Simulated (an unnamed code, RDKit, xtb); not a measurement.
# Isomers of C6H5BrS, a sample narrowed down, part 2 of 2

A sample of isomers of C6H5BrS is drawn. Aim: find which of them has the lowest free energy at 298.15 K, then its properties. The sample is small against all isomers, and the most stable one of this formula need not be in it.

xtb, the unnamed code and PySCF; isolated molecules.

## Step 6: After refinement

| label | spin | r2SCAN-D4/def2-SVP (kcal/mol) | B3LYP/def2-SVP, relaxed (kcal/mol) | time |
| --- | --- | --- | --- | --- |
| c661a | singlet | 0.4 | 0.0 | 18 s |
| c389a | singlet | 0.0 | 0.5 | 18 s |
| c993b | singlet | 20.9 | 20.8 | 25 s |

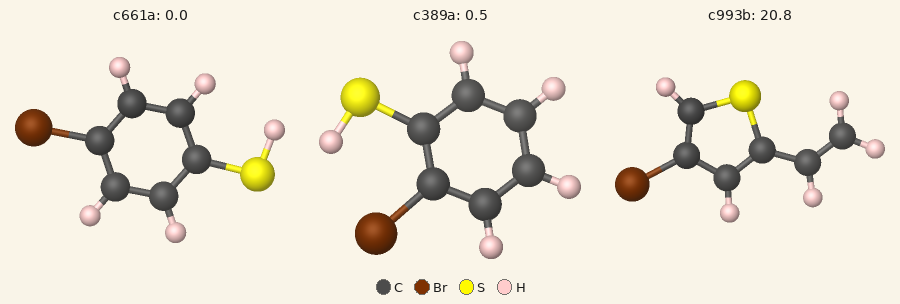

The relaxed structures, with energies at B3LYP/def2-SVP in kcal/mol.

## Step 7: Harmonic analysis of the finalists

The lowest few in one piece go on as finalists. In this search the thermal terms come from GFN2-xTB at its own nearest minimum. The first, c661a:

start.xyz

```xyz
13
c661a
C     -0.072970     0.867739    -1.728396
C     -0.395769    -0.483366    -1.515921
C     -0.242416    -1.062672    -0.255965
C      0.237195    -0.291844     0.806813
C      0.562879     1.052410     0.612855
C      0.407775     1.627683    -0.650344
Br     0.447789    -1.079651     2.530893
S     -0.298052     1.527144    -3.365410
H      0.114221     2.784422    -3.090634
H     -0.771573    -1.092727    -2.341828
H     -0.496448    -2.112898    -0.102605
H      0.937456     1.653153     1.443475
H      0.666492     2.680386    -0.788710
```

Started as:

```sh
$ xtb start.xyz --gfn 2 --ohess tight
```

Log, cut to the lines that bear on the results:

```text
* xtb version 6.7.1
[...]
          :  # basis functions                  49          :
[...]
          :  # electrons                        42          :
[...]
          :  Hamiltonian                  GFN2-xTB          :
[...]
          :  net charge                          0          :
          :  unpaired electrons                  0          :
[...]
   *** convergence criteria satisfied after 14 iterations ***
[...]
   *** GEOMETRY OPTIMIZATION CONVERGED AFTER 6 ITERATIONS ***
[...]
   *** convergence criteria satisfied after 3 iterations ***
[...]
         ::                     SUMMARY                     ::
         :::::::::::::::::::::::::::::::::::::::::::::::::::::
         :: total energy             -22.710909402634 Eh    ::
         :: gradient norm              0.000043291760 Eh/a0 ::
         :: HOMO-LUMO gap              3.485469065932 eV    ::
         ::.................................................::
         :: SCC energy               -23.017762177064 Eh    ::
         :: -> isotropic ES            0.007853245539 Eh    ::
         :: -> anisotropic ES          0.000829711861 Eh    ::
         :: -> anisotropic XC          0.009891894042 Eh    ::
         :: -> dispersion             -0.012880561382 Eh    ::
         :: repulsion energy           0.306852774431 Eh    ::
         :: add. restraining           0.000000000000 Eh    ::
         :: total charge               0.000000000000 e     ::
         :::::::::::::::::::::::::::::::::::::::::::::::::::::
[...]
        21        2.0000           -0.3859281             -10.5016 (HOMO)
        22                         -0.2578396              -7.0162 (LUMO)
[...]
molecular dipole:
                 x           y           z       tot (Debye)
 q only:        0.042       0.603      -0.501
   full:        0.052       0.831      -0.714       2.789
molecular quadrupole (traceless):
[...]
          | TOTAL ENERGY              -22.710909402634 Eh   |
          | TOTAL ENTHALPY            -22.616102753533 Eh   |
          | TOTAL FREE ENERGY         -22.658608410758 Eh   |
          | GRADIENT NORM               0.000043323845 Eh/α |
[...]
```

## Step 8: Thermal terms of the finalists

As xtb prints them, at 298.15 K, with its own treatment of low modes:

| label | SMILES | spin | lowest mode (cm⁻¹) | zero-point (kcal/mol) | G − E (kcal/mol) |
| --- | --- | --- | --- | --- | --- |
| c661a | Sc1ccc(Br)cc1 | singlet | 82 | 54.0 | 32.8 |
| c389a | Sc1ccccc1Br | singlet | 113 | 54.0 | 32.9 |
| c993b | C=Cc1cc(Br)cs1 | singlet | 74 | 54.6 | 33.1 |

## Step 9: Last filter: a higher level

Single points at CCSD(T)/def2-SVP + MP2/def2-TZVPP - MP2/def2-SVP on the refined geometries decide the order.

c661a, CCSD(T)/def2-SVP:

input.yaml

```yaml
crystal:
  periodic: [false, false, false]
  atoms:
    - {symbol: C, position_ang: [-0.072970, 0.867739, -1.728396]}
    - {symbol: C, position_ang: [-0.395769, -0.483366, -1.515921]}
    - {symbol: C, position_ang: [-0.242416, -1.062672, -0.255965]}
    - {symbol: C, position_ang: [0.237195, -0.291844, 0.806813]}
    - {symbol: C, position_ang: [0.562879, 1.052410, 0.612855]}
    - {symbol: C, position_ang: [0.407775, 1.627683, -0.650344]}
    - {symbol: Br, position_ang: [0.447789, -1.079651, 2.530893]}
    - {symbol: S, position_ang: [-0.298052, 1.527144, -3.365410]}
    - {symbol: H, position_ang: [0.114221, 2.784422, -3.090634]}
    - {symbol: H, position_ang: [-0.771573, -1.092727, -2.341828]}
    - {symbol: H, position_ang: [-0.496448, -2.112898, -0.102605]}
    - {symbol: H, position_ang: [0.937456, 1.653153, 1.443475]}
    - {symbol: H, position_ang: [0.666492, 2.680386, -0.788710]}
basis:
  gaussian: {orbitals: def2-SVP}
correlation: {method: ccsd_t, frozen_orbitals: {Br: 9, S: 5, C: 1, H: 0}}
```

Started as:

```sh
$ dft run input.yaml --threads 4 --pin off --max-ram 7830MiB --events-out events.jsonl --progress --plain --runs-dir runs
```

Log, cut to the lines that bear on the results:

```text
Warning: RAYON_NUM_THREADS=4 ignored (pool sized by the plan → 4); use --threads N
Functional definition: HF
  name "HF"
[...]
1597 factors; integrals over basis functions are off by at most 1.4e-3 eV
[...]
mean field -87061.40764244 eV, -3199.4477185181 hartree, gradient 6.1e-6 eV, S^2 0.000000; 0 other end points of the search recorded, 0 dependent functions left out; unrestricted orbitals would lower it
20 core orbitals not correlated: weight in the atoms' cores, before any rotation towards them, 1.000 or more for the frozen orbitals, at most 0.000 for the correlated occupied ones
reference -87061.40764244 eV, -3199.4477185181 hartree; 26, 26 occupied and 113, 113 virtual orbitals, 1597 factors
second order -31.08542331 eV of doubles, -0.00000000 eV of singles
cycle   1  -31.14453402 eV  change   -5.9e-2 eV  update   1.4e-1
[...]
cycle   9  -32.20944468 eV  change   -9.0e-6 eV  update   2.5e-5
perturbative correction -1.33703495 eV, -0.0491351280 hartree
Total energy: -87094.95412207 eV, -3200.6805289057 hartree
```

Wall time 71 s (4 threads of Arm Neoverse V1, shared host); peak memory 1.6 GiB.

## Step 10: c661a at MP2/def2-TZVPP

Edit input.yaml of step 9 so:

```diff
@@ -17,3 +17,3 @@
 basis:
-  gaussian: {orbitals: def2-SVP}
-correlation: {method: ccsd_t, frozen_orbitals: {Br: 9, S: 5, C: 1, H: 0}}
+  gaussian: {orbitals: def2-TZVPP}
+correlation: {method: mp2, frozen_orbitals: {Br: 9, S: 5, C: 1, H: 0}}
```

Started as:

```sh
$ dft run input.yaml --threads 4 --pin off --max-ram 7830MiB --events-out events.jsonl --progress --plain --runs-dir runs
```

Log:

```text
Warning: RAYON_NUM_THREADS=4 ignored (pool sized by the plan → 4); use --threads N
[... 2 set-up lines as earlier in the session ...]
  exchange = exact_x
  correlation = 0
2125 factors; integrals over basis functions are off by at most 1.2e-3 eV
mean field evaluation 1: about -87075.6521 eV, gradient 3.8e1 eV
mean field evaluation 2: about -87076.1370 eV, gradient 3.7e1 eV
mean field evaluation 4: about -87080.4719 eV, gradient 5.4e0 eV
mean field evaluation 8: about -87080.5746 eV, gradient 4.3e-1 eV
mean field -87080.57566207 eV, -3200.1521302469 hartree, gradient 6.7e-6 eV, S^2 0.000000; 0 other end points of the search recorded, 0 dependent functions left out; unrestricted orbitals would lower it
mean field evaluation 16: about -87080.6096 eV, gradient 6.0e0 eV
20 core orbitals not correlated: weight in the atoms' cores, before any rotation towards them, 1.000 or more for the frozen orbitals, at most 0.000 for the correlated occupied ones
reference -87080.57566207 eV, -3200.1521302469 hartree; 26, 26 occupied and 300, 300 virtual orbitals, 2125 factors
second order -38.01131893 eV of doubles, -0.00000000 eV of singles
Total energy: -87118.58698100 eV, -3201.5490204525 hartree
```

Wall time 17 s (4 threads of Arm Neoverse V1, shared host); peak memory 1.4 GiB.

## Step 11: c389a at CCSD(T)/def2-SVP

input.yaml

```yaml
crystal:
  periodic: [false, false, false]
  atoms:
    - {symbol: C, position_ang: [-0.351901, 1.070648, -1.460790]}
    - {symbol: C, position_ang: [-0.576150, -0.314330, -1.596961]}
    - {symbol: C, position_ang: [-0.096696, -1.224431, -0.658683]}
    - {symbol: C, position_ang: [0.626189, -0.774023, 0.450545]}
    - {symbol: C, position_ang: [0.861401, 0.591487, 0.607710]}
    - {symbol: C, position_ang: [0.378182, 1.504435, -0.336514]}
    - {symbol: Br, position_ang: [0.751791, 3.357927, -0.033521]}
    - {symbol: S, position_ang: [-1.023425, 2.107021, -2.734524]}
    - {symbol: H, position_ang: [-0.590758, 3.282472, -2.226221]}
    - {symbol: H, position_ang: [-1.140209, -0.671861, -2.462311]}
    - {symbol: H, position_ang: [-0.289432, -2.291065, -0.796227]}
    - {symbol: H, position_ang: [1.007153, -1.479245, 1.192484]}
    - {symbol: H, position_ang: [1.423458, 0.961426, 1.466875]}
basis:
  gaussian:
    orbitals: def2-SVP
correlation:
  method: ccsd_t
  frozen_orbitals: {Br: 9, S: 5, C: 1, H: 0}
```

Started as:

```sh
$ dft run input.yaml --threads 4 --pin off --max-ram 7830MiB --events-out events.jsonl --progress --plain --runs-dir runs
```

Log, cut to the lines that bear on the results:

```text
Warning: RAYON_NUM_THREADS=4 ignored (pool sized by the plan → 4); use --threads N
[... 2 set-up lines as earlier in the session ...]
[...]
1596 factors; integrals over basis functions are off by at most 1.5e-3 eV
[...]
mean field -87061.31838851 eV, -3199.4444384965 hartree, gradient 6.7e-6 eV, S^2 0.000000; 0 other end points of the search recorded, 0 dependent functions left out; unrestricted orbitals would lower it
20 core orbitals not correlated: weight in the atoms' cores, before any rotation towards them, 1.000 or more for the frozen orbitals, at most 0.000 for the correlated occupied ones
reference -87061.31838851 eV, -3199.4444384965 hartree; 26, 26 occupied and 113, 113 virtual orbitals, 1596 factors
second order -31.18301264 eV of doubles, -0.00000000 eV of singles
cycle   1  -31.20002857 eV  change   -1.7e-2 eV  update   1.4e-1
[...]
cycle   9  -32.27327790 eV  change   -9.2e-6 eV  update   3.5e-5
perturbative correction -1.35190293 eV, -0.0496815163 hartree
Total energy: -87094.94356933 eV, -3200.6801410999 hartree
```

Run time: 71 s. Hardware: 4 threads of Arm Neoverse V1, shared host; peak memory 1.6 GiB.

For c661a, c389a, c993b the log finds that unrestricted Hartree-Fock orbitals lie lower, a sign to watch the closed-shell reference there.

## Step 12: Putting it together

Energies in kcal/mol from c389a; G adds the thermal terms to the CCSD(T)/def2-SVP + MP2/def2-TZVPP - MP2/def2-SVP energy. The columns left of the relaxed level are at the tight-binding geometries.

| label | SMILES | spin | GFN2-xTB | HF/STO-3G | r2SCAN-D4/def2-SVP | B3LYP/def2-SVP | HF/def2-SVP | MP2/def2-SVP | CCSD(T)/def2-SVP + MP2/def2-TZVPP - MP2/def2-SVP | G | share at equilibrium | T1 |
| --- | --- | --- | --- | --- | --- | --- | --- | --- | --- | --- | --- | --- |
| c389a | Sc1ccccc1Br | singlet | 0.0 | 0.0 | 0.0 | 0.0 | 0.0 | 0.0 | 0.0 | 0.0 | 53.1 % | 0.010 |
| c661a | Sc1ccc(Br)cc1 | singlet | -1.3 | -1.3 | 0.4 | -0.5 | -2.1 | 0.2 | 0.1 | 0.1 | 46.9 % | 0.010 |
| c993b | C=Cc1cc(Br)cs1 | singlet | 18.3 | 21.1 | 20.9 | 20.3 | 22.8 | 20.3 | 16.4 | 16.7 | < 0.1 % | 0.011 |

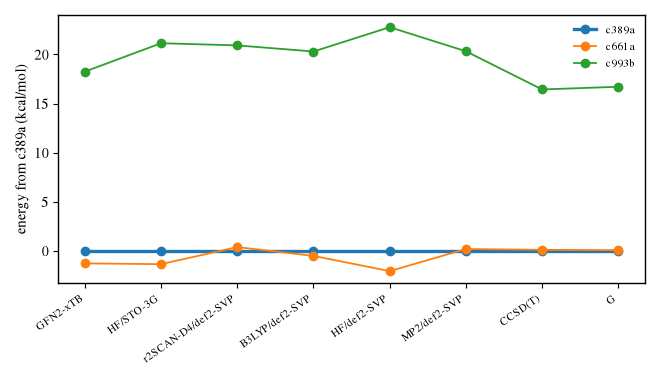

The finalists at each level, measured from c389a.

Lowest found: c389a, `Sc1ccccc1Br`, a singlet. Bond lengths: C1–C2 1.410 Å, C2–C3 1.392 Å, C3–C4 1.399 Å, C4–C5 1.395 Å, C1–C6 1.409 Å, C5–C6 1.399 Å, C6–Br7 1.915 Å, C1–S8 1.774 Å, S8–H9 1.352 Å, C2–H10 1.093 Å, C3–H11 1.093 Å, C4–H12 1.092 Å, C5–H13 1.091 Å. Some angles: C1–C2–C3 121.5°, C2–C1–C6 117.5°, C2–C1–S8 116.4°, C6–C1–S8 126.1°, C2–C3–C4 120.1°, C3–C4–C5 119.5°, C4–C5–C6 120.3°, C1–C6–C5 121.1°, C1–C6–Br7 121.7°, C5–C6–Br7 117.2°.

```xyz
13

C    -0.3519    1.0706   -1.4608
C    -0.5762   -0.3143   -1.5970
C    -0.0967   -1.2244   -0.6587
C     0.6262   -0.7740    0.4505
C     0.8614    0.5915    0.6077
C     0.3782    1.5044   -0.3365
Br    0.7518    3.3579   -0.0335
S    -1.0234    2.1070   -2.7345
H    -0.5908    3.2825   -2.2262
H    -1.1402   -0.6719   -2.4623
H    -0.2894   -2.2911   -0.7962
H     1.0072   -1.4792    1.1925
H     1.4235    0.9614    1.4669
```

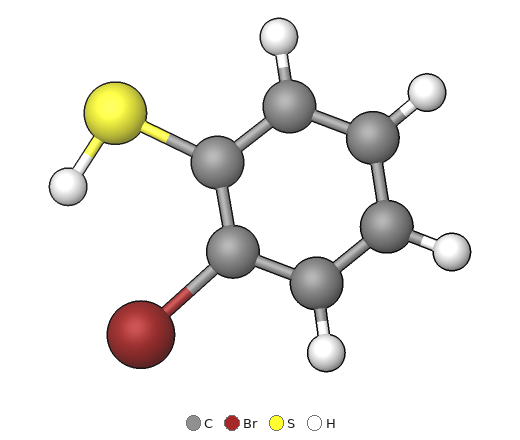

The lowest structure found, seen from a chosen angle (carbon grey, bromine red, sulfur yellow, hydrogen white).

## Step 13: Results

The summary covers parts 1 to 2.

| quantity | value |
| --- | --- |
| lowest structure found | Sc1ccccc1Br, singlet |
| next finalist | Sc1ccc(Br)cc1, singlet, 0.1 kcal/mol higher in G |
| share at equilibrium, among the finalists | 53.1 % |
| funnel | 11 starts, 10 minima at GFN2-xTB, 9 screening runs, 3 relaxed, 3 ranked |

**Reading.** `Sc1ccccc1Br` comes out lowest. Its margin of 0.1 kcal/mol is inside the likely error of CCSD(T)/def2-SVP + MP2/def2-TZVPP - MP2/def2-SVP with harmonic terms (about 1.5 kcal/mol), so the order of the first two is not settled. r2SCAN-D4/def2-SVP and MP2/def2-SVP already put its bonding pattern lowest among the structures in one piece; GFN2-xTB, HF/STO-3G, B3LYP/def2-SVP and HF/def2-SVP favour the singlet Sc1ccc(Br)cc1. The search is not exhaustive (a finite list of starts, one conformer a finalist), so a lower isomer can't be ruled out. Only 7 drawn patterns were tried, so whole families of isomers are missing, and the result ranks this sample alone. The lowest isomer need not be the one that is made and kept in a bottle, which depends on barriers.
